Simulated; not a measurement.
C₂H₆AlInO

```xyz
11

C     1.0021   -1.0864    0.0187
C     1.6595   -0.4618   -0.9749
Al   -0.6690   -0.3769    0.7433
In   -2.6182   -0.3064   -1.3340
O    -1.1569    1.1780    0.0168
H     1.2756    0.4610   -1.4308
H     2.6078   -0.8253   -1.3920
H     1.4648   -2.0065    0.4059
H    -0.6285    1.9540   -0.2025
H    -1.2654   -0.7349    2.1613
H    -3.1988    0.8498   -2.5991
```

Geometry: B3LYP-D3(BJ)/def2-SVP; core potentials replace the inner electrons of In.

These are results of an electronic-structure code, isolated molecule in a Gaussian basis; Kohn-Sham density functional theory, functional PBE0, not measurements.

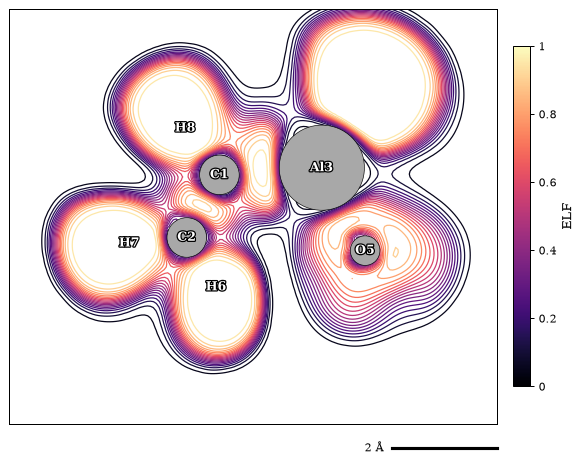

Figure 1. Electron localisation function on the plane of atoms Al3, C1 and H8. Grey discs cover the atomic cores.

Q: What do the fields say about this system?

A: Atoms in the plane: C, Al, O and H.
C–C (1.35 Å): the ELF peaks at about 0.90 between the atoms (a multiple bond).
Al–O (1.78 Å): the ELF peaks at about 0.85 in the valence shell of O, 0.6 Å from its nucleus, and is about 0.45 at the midpoint.
C–Al (1.95 Å): the ELF peaks at about 1 between the atoms: a shared but strongly polarised pair.
C–H (1.10 Å): the ELF climbs to about 1 towards the hydrogen, as it does in any bond to H; an ordinary covalent bond to hydrogen.
The ELF also peaks beside O5, away from the bonds: lone-pair regions.

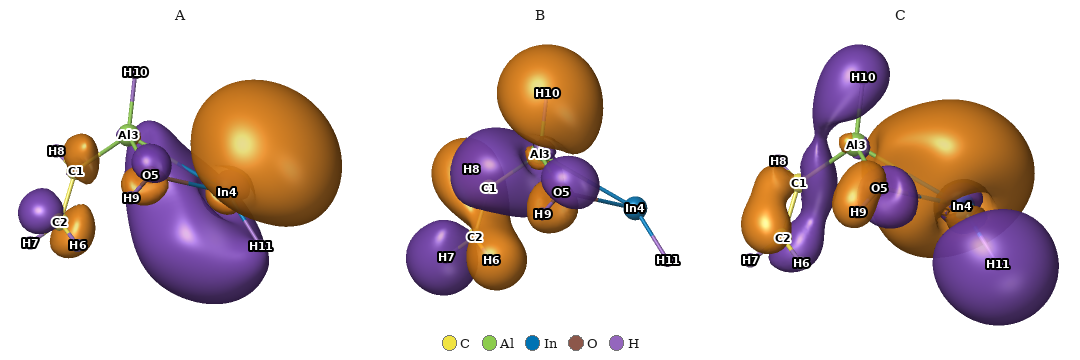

Figure 2. Three frontier orbitals at ±0.06 Å⁻³ᐟ² (orange and purple are the two phases), in no order.

Q: Order the three orbitals by energy and name them.

A: B is the HOMO−1 (−7.84 eV). It lies mainly on C1 (about 30 %), Al3 (about 20 %), H10 (about 20 %) and C2 (about 10 %). C is the HOMO (−6.08 eV). By Hirshfeld shares it lies mainly on In4 (about 55 %), H11 (about 20 %) and Al3 (about 10 %). A is the LUMO (−1.72 eV). By Hirshfeld shares it lies mainly on In4 (about 80 %) and Al3 (about 5 %).

Q: What is the HOMO–LUMO gap?

A: 4.36 eV between the orbital energies.

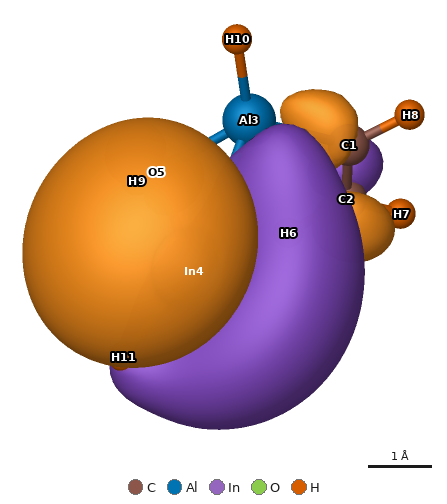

Figure 3. One frontier orbital at ±0.06 Å⁻³ᐟ² (orange and purple are the two phases), seen at an oblique angle.

Q: Which orbital is it: HOMO or LUMO?

A: The LUMO, at −1.72 eV. By Hirshfeld shares it lies mainly on In4 (about 80 %) and Al3 (about 5 %).

Timing: the run behind this (11 atoms in its input) took 4.2 s of wall time on 2 threads of Intel Xeon 6975P-C (Granite Rapids). The command was `dft run input.yaml --threads 2 --pin off --max-ram 4350MiB --events-out events.jsonl --progress --plain --runs-dir runs`. The host was shared, so the time is rough. The program was a development build.
